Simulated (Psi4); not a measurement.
**SbH3 (stibine) at MP2/def2-TZVPP (core potential)**

What is the vertical ionisation energy of SbH3 (stibine) at MP2/def2-TZVPP (core potential)? 

Program for the calculation: Psi4 1.11.

## 1. Starting point

The species is SbH3 (4 atoms), meant as a singlet with charge 0. As SMILES, `[SbH3]`. Geometry: relaxed at PBE0-D4/def2-TZVP.

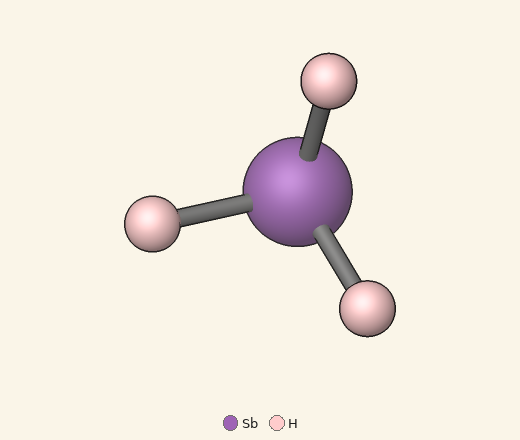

The structure, seen from a chosen angle (antimony purple, hydrogen pink).

## 2. A single-point energy at MP2/def2-TZVPP (core potential)

Input file h3sb.xyz:

```xyz
4
H3Sb
Sb     0.456300    -0.309800    -0.464500
H      0.843900     0.072200     1.153900
H     -1.039100    -0.984400     0.008900
H     -0.261000     1.221900    -0.698300
```

Input file run_ase.py:

```python
import numpy as np
from ase.calculators.psi4 import Psi4
from ase.io import read

atoms = read('h3sb.xyz')
calc = Psi4(atoms=atoms, method='mp2', basis='def2-TZVPP', memory='2200MB', num_threads=1, charge=0, multiplicity=1, label='psi4-calc')
calc.psi4.set_options({'puream': True, 'e_convergence': 1e-09, 'd_convergence': 1e-08, 'scf_type': 'pk', 'num_frozen_docc': 4, 'mp2_type': 'conv'})
atoms.calc = calc

print(f'energy: {atoms.get_potential_energy():.6f} eV')
```

The run is started by

```sh
python run_ase.py
```

psi4-calc.dat:

```text
[...]
    !!!  WARNING: ECP capability is in beta. Please check occupations closely.  !!!
[...]
  Running in c1 symmetry.
[...]
  Nuclear repulsion =   22.034308890304267
[...]
  Multiplicity = 1
[...]
  Nalpha       = 13
  Nbeta        = 13
[...]
    Number of basis functions: 92
[...]
   @RHF iter   1:  -240.87881879407360   -1.96850e+00   5.28993e-03 DIIS/ADIIS
[...]
   @RHF iter  11:  -240.98045970605997   -3.35376e-12   2.26140e-09 DIIS
[...]
    Orbital Energies [Eh]
    ---------------------
    Doubly Occupied:
       1A     -6.519844     2A     -4.590061     3A     -4.590061
       4A     -4.585009     5A     -1.622156     6A     -1.622156
       7A     -1.616010     8A     -1.616010     9A     -1.612083
      10A     -0.749817    11A     -0.462185    12A     -0.462175
      13A     -0.360292
[...]
  @RHF Final Energy:  -240.98045970605997
   => Energetics <=
    Nuclear Repulsion Energy =             22.0343088903042670
    One-Electron Energy =                -465.2138191201891573
    Two-Electron Energy =                 202.1990505238249227
    Total Energy =                       -240.9804597060599747
[...]
 Multipole Moments:
 ------------------------------------------------------------------------------------
     Multipole            Electronic (a.u.)      Nuclear  (a.u.)        Total (a.u.)
 ------------------------------------------------------------------------------------
 L = 1.  Multiply by 2.5417464519 to convert [e a0] to [Debye]
 Dipole X            :          2.8108095           -2.7196881            0.0911214
 Dipole Y            :         -1.9082864            1.8464553           -0.0618312
 Dipole Z            :         -2.8614966            2.7687143           -0.0927824
 Magnitude           :                                                    0.1439957
[...]
	SCS-MP2 Total Energy (a.u.)        :  -241.32574928062564
	SOS-MP2 Total Energy (a.u.)        :  -241.28855757797464
	SCSN-MP2 Total Energy (a.u.)       :  -241.17683189605722
[...]
	SOS-PI-MP2 Total Energy (a.u.)     :  -241.33990722329375
[...]
	MP2 Total Energy (a.u.)            :  -241.34878304060851
[...]
```

On the terminal:

```text
energy: -6567.434902 eV
```

It took 6.6 s on 1 thread of Intel Xeon Platinum 8259CL at 2.50GHz (Skylake/Cascade Lake), shared host; peak memory 0.49 GiB.

## 3. The doublet cation

Input file job.dat:

```
memory 2200 MB

molecule mol {
  1 2
  Sb
  H 1 1.707447
  H 1 1.707458 2 91.39871
  H 1 1.707421 2 91.40138 3 91.43678
  units angstrom
  symmetry c1
}

set basis def2-TZVPP
set reference uhf
set puream true
set e_convergence 1e-09
set d_convergence 1e-08
set scf_type pk
set num_frozen_docc 4
set mp2_type conv
set maxiter 100

energy_value, wavefunction = energy("mp2", return_wfn=True)
```

The run is started by

```sh
psi4 -n 1 job.dat job.out
```

job.out:

```text
[...]
    !!!  WARNING: ECP capability is in beta. Please check occupations closely.  !!!
[...]
  Running in c1 symmetry.
[...]
  Nuclear repulsion =   22.034311743075584
[...]
  Multiplicity = 2
[...]
  Nalpha       = 13
  Nbeta        = 12
[...]
    Number of basis functions: 92
[...]
   @UHF iter   1:  -240.60177098906502   -1.63902e+00   4.14496e-03 ADIIS/DIIS
[...]
   @UHF iter  16:  -240.65041352867803   -6.25278e-12   3.36793e-09 DIIS
[...]
   @S^2 Observed:                7.574613206E-01
[...]
    Orbital Energies [Eh]
    ---------------------
    Alpha Occupied:
       1A     -6.823521     2A     -4.896539     3A     -4.889072
       4A     -4.889071     5A     -1.923791     6A     -1.923791
       7A     -1.921789     8A     -1.916353     9A     -1.916353
      10A     -1.038431    11A     -0.724039    12A     -0.724028
      13A     -0.682852
    Alpha Virtual:
      14A     -0.140597    15A     -0.140591    16A     -0.071709
      17A     -0.000292    18A      0.008960    19A      0.008961
      20A      0.047101    21A      0.060923    22A      0.060923
      23A      0.188894    24A      0.188894    25A      0.209561
[...]
  @UHF Final Energy:  -240.65041352867803
   => Energetics <=
    Nuclear Repulsion Energy =             22.0343117430755839
    One-Electron Energy =                -457.6667695779381120
    Two-Electron Energy =                 194.9820443061844912
    Total Energy =                       -240.6504135286780297
  UHF NO Occupations:
  HONO-2 :   11  A 1.9992765
  HONO-1 :   12  A 1.9979222
[...]
 Multipole Moments:
 ------------------------------------------------------------------------------------
     Multipole            Electronic (a.u.)      Nuclear  (a.u.)        Total (a.u.)
 ------------------------------------------------------------------------------------
 L = 1.  Multiply by 2.5417464519 to convert [e a0] to [Debye]
 Dipole X            :         -2.5983135            2.5427670           -0.0555465
 Dipole Y            :         -2.5340363            2.4798476           -0.0541887
 Dipole Z            :         -2.4729165            2.4200342           -0.0528823
 Magnitude           :                                                    0.0939062
[...]
	SCS-MP2 Total Energy (a.u.)        :  -240.96126798919906
	SOS-MP2 Total Energy (a.u.)        :  -240.92712902029788
	SCSN-MP2 Total Energy (a.u.)       :  -240.83066728447625
[...]
	SOS-PI-MP2 Total Energy (a.u.)     :  -240.97324826890119
[...]
	MP2 Total Energy (a.u.)            :  -240.98342667839810
[...]
```

It took 7.8 s on 1 thread of Intel Xeon Platinum 8259CL at 2.50GHz (Skylake/Cascade Lake), shared host; peak memory 0.49 GiB.

## 4. Summary of results

Level: MP2/def2-TZVPP (core potential), 4 core orbitals frozen.

| quantity | value |
| --- | --- |
| singlet SbH3: total energy | -241.34878 Eh |
| singlet SbH3: HOMO energy (Hartree–Fock orbitals) | -9.80 eV |
| singlet SbH3: LUMO energy (Hartree–Fock orbitals) | 2.53 eV |
| singlet SbH3: HOMO–LUMO gap (Hartree–Fock orbitals) | 12.33 eV |
| singlet SbH3: correlation energy (4 core orbitals frozen) | -368.3 mEh |
| doublet cation: total energy | -240.98343 Eh |
| doublet cation: HOMO energy (Hartree–Fock orbitals) (highest over α and β) | -18.58 eV |
| doublet cation: LUMO energy (Hartree–Fock orbitals) (lowest over α and β) | -8.24 eV |
| doublet cation: correlation energy (4 core orbitals frozen) | -333.0 mEh |
| doublet cation: ⟨S²⟩ of the reference determinant | 0.757 |
| vertical ionisation energy (to the doublet cation) | 9.942 eV |

What this shows: Removing an electron at fixed nuclei costs 9.94 eV (229 kcal/mol).
